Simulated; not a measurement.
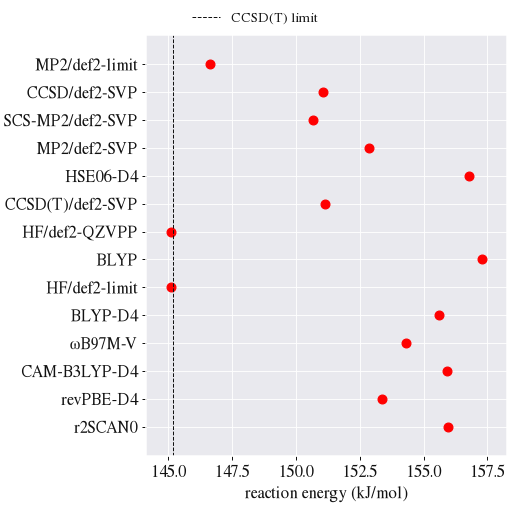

Electronic reaction energy of GeSiH₄ClF ([F][GeH2][SiH2]Cl) + CH₅BBrN (CNBBr) → BSiH₃BrCl (Cl[SiH2]BBr) + CH₆FGeN (C[NH][GeH2][F]) (SMILES in brackets) at several levels (functionals in def2-TZVPP unless a basis is named), isolated molecules at PBE0-D4 triple-zeta geometries, minima by their frequencies, no zero-point or thermal terms. The line is frozen-core CCSD(T) at the basis limit (MP2 extrapolated from triple and quadruple zeta, plus CCSD(T) less MP2 in a smaller set). No dispersion term is added to BLYP and r2SCAN0. The distance of CCSD/def2-SVP, SCS-MP2/def2-SVP, MP2/def2-SVP and CCSD(T)/def2-SVP to the limit includes basis error.

Which level comes closest to the line (CCSD(T) limit), and which misses most?

Answer. Closest HF/def2-limit (145.1 kJ/mol) and HF/def2-QZVPP (145.1 kJ/mol), against 145.2 kJ/mol; farthest BLYP (157.3 kJ/mol).

What range do the values span, the line included?

Answer. From 145.1 kJ/mol (HF/def2-QZVPP) to 157.3 kJ/mol (BLYP).

Known limits of this run: no scalar relativity up to krypton; outer-core shells are correlated without core-valence functions, which makes the correlated values less sure; one conformer of each flexible molecule.
